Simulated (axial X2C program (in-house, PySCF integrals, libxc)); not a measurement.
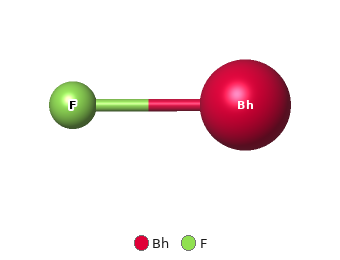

*The molecule at the reference distance of 1.815 Å.*

**BhF⁺: relativistic diatomic calculation**

System: BhF⁺, single determinant with M_S = 5/2 and |Λ| = 0.
Method: PBE0, spin-free X2C-1e, Bh dyall-cv3z, F dyall-av3z (cores contracted) (axial X2C program (in-house, PySCF integrals, libxc)).

**Results in brief**

| quantity | value |
| --- | --- |
| outcome | converged |
| bond length rₑ | 1.865 Å |
| ωₑ | 760.8 cm⁻¹ |
| energy at the minimum | −41664.37293 hartree |
| depth below the fragments | 3.99 eV |
| largest ⟨S²⟩ along the curve | 8.76 |
| hardware | 1 thread of AMD EPYC (Zen 5), 64 GiB of memory available, shared host |
| wall time | 3 s |
| peak memory | 0.96 GiB |

**Notes**

To bear in mind: 5 of the 10 points asked for were kept.

**The input**
```
{"zs": [107, 9], "q": 1, "bas": ["dyall-cv3z", "dyall-av3z"], "levels": ["PBE0", "HF", "BHandHLYP"], "cc": true, "r0": 2.05, "thr": -1.0, "nmax": 90, "npts": 10, "nst": 2, "ntry": 6}
```

The line is the task of a batch: nuclear charges, charge, bases, the levels to run, a first guess of the distance and further settings. This report covers PBE0 without spin-orbit coupling. The log is that of the reference distance 1.815 Å, started from orbitals converged before.

Launched within a batch (the task file carries these settings):
```bash
python <driver script> task.json out
```

**The program's output**
```
spin-free X2C-1e  PBE0
basis functions 275  fitting functions 1215  grid points 5077
iter        total energy     max residual
   1     -41664.371028967     1.16e-05
   2     -41664.371028968     1.40e-05
converged
one-electron -56723.28822820  Coulomb 15441.38848016  exact exchange -162.62997827  xc functional -500.61136002  nuclear repulsion 280.77005736
```

**The points of the curve**

```csv
R (Å),E (hartree),"dipole (D; origin at the first atom, positive when the second is positive)",highest filled (eV),lowest empty (eV)
1.706,−41664.349296,−1.08,−13.43,−10.65
1.760,−41664.363723,−1.39,−13.68,−10.69
1.815,−41664.371029,−1.67,−13.91,−10.75
1.879,−41664.372812,−1.98,−14.15,−10.81
1.942,−41664.369342,−2.26,−14.36,−10.89
```

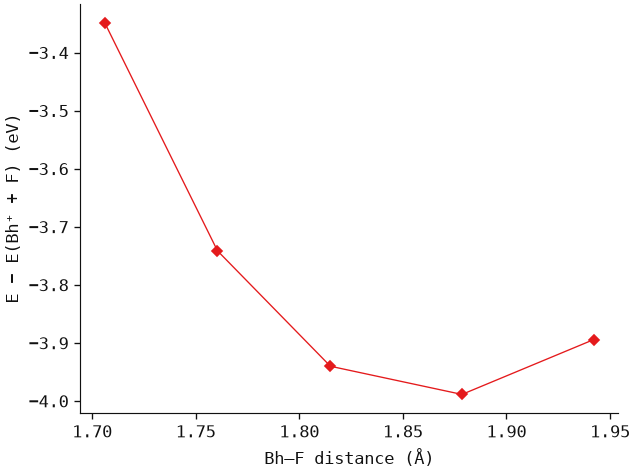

*Energy at 5 bond lengths, for one set of occupations held fixed; the line joins the points.*

A polynomial of degree 3 through 5 points gives rₑ = 1.865 Å, ωₑ = 760.8 cm⁻¹ and Bₑ = 0.2730 cm⁻¹. The minimum lies 3.99 eV below Bh⁺ + F, each computed as one determinant at the same level.

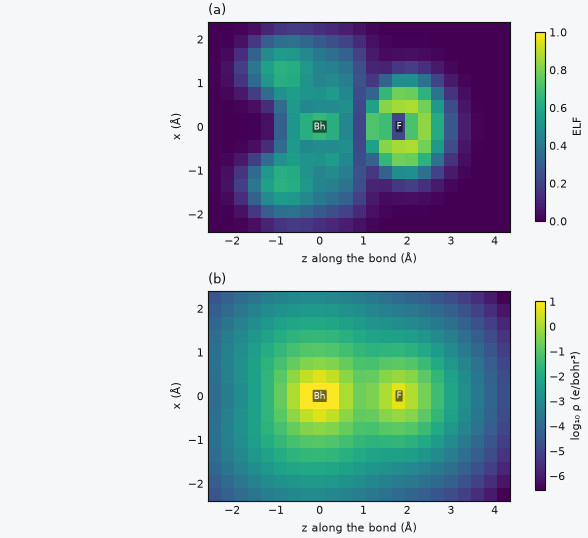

*(a) electron localisation function; (b) electron density on a logarithmic scale, in a plane that holds the axis, at 1.81 Å, on points 0.3 Å apart (one half computed, the other mirrored); the structure near the nuclei is finer than these points.*

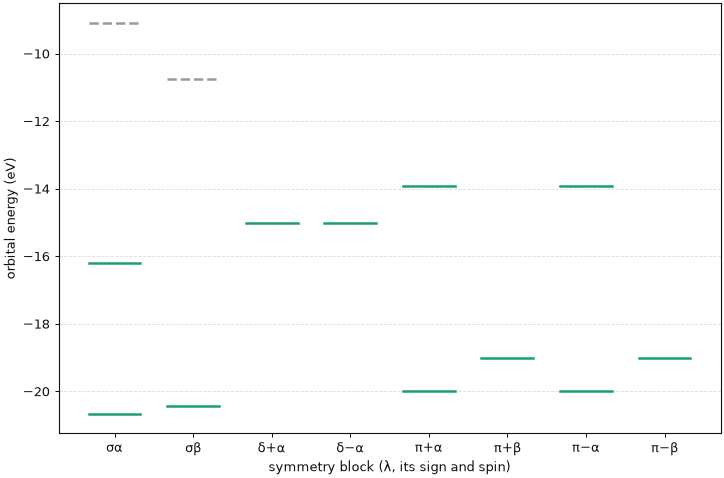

*Orbital energies near the frontier at 1.81 Å, filled (solid) and empty (dashed); a label such as π−α means λ = −1 and α spin.*

The highest filled orbital (π+α; 75 % Bh d, 15 % F p) lies at −13.91 eV, the lowest empty one (σβ; 65 % Bh s, 16 % Bh d) at −10.75 eV.
